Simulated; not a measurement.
# Transmission over the surface Brillouin zone: Al(111) / 1 x (1 Au(111), 1 Al(111)) / Al(111)

Electrons pass Al(111) / 1 x (1 Au(111), 1 Al(111)) / Al(111) along the stacking direction (PBE). Each point is one wave vector in the plane, which is kept on the way through; one spin is counted, at 0.01 eV from the Fermi level. The mesh has 30 × 30 points. All parts share one lattice in the plane, so those that would have another are stretched or squeezed there. The atoms stand where they were built, without relaxation. Spin–orbit coupling is left out.

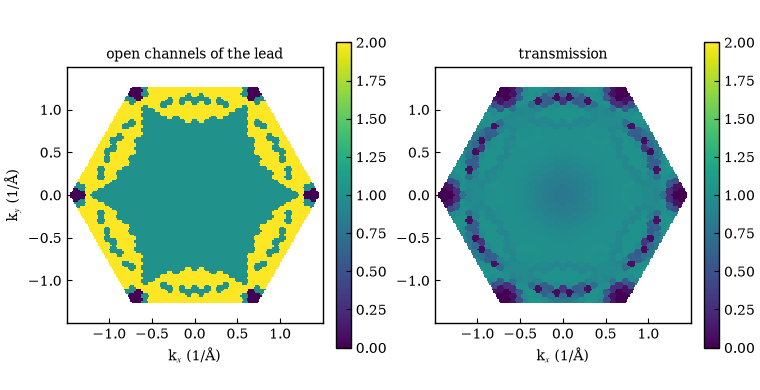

Averaged over the zone the lead offers 1.34 channels a cell and 0.85 passes, 63 %.

Unless a measurement is named, the values are calculated.

Run time: 48 s on 4 threads of Arm Neoverse V2, shared host (SCF and transmission, PBE, Al8Au, 9 atoms, k-mesh 15×15×2, cutoff 420 eV).
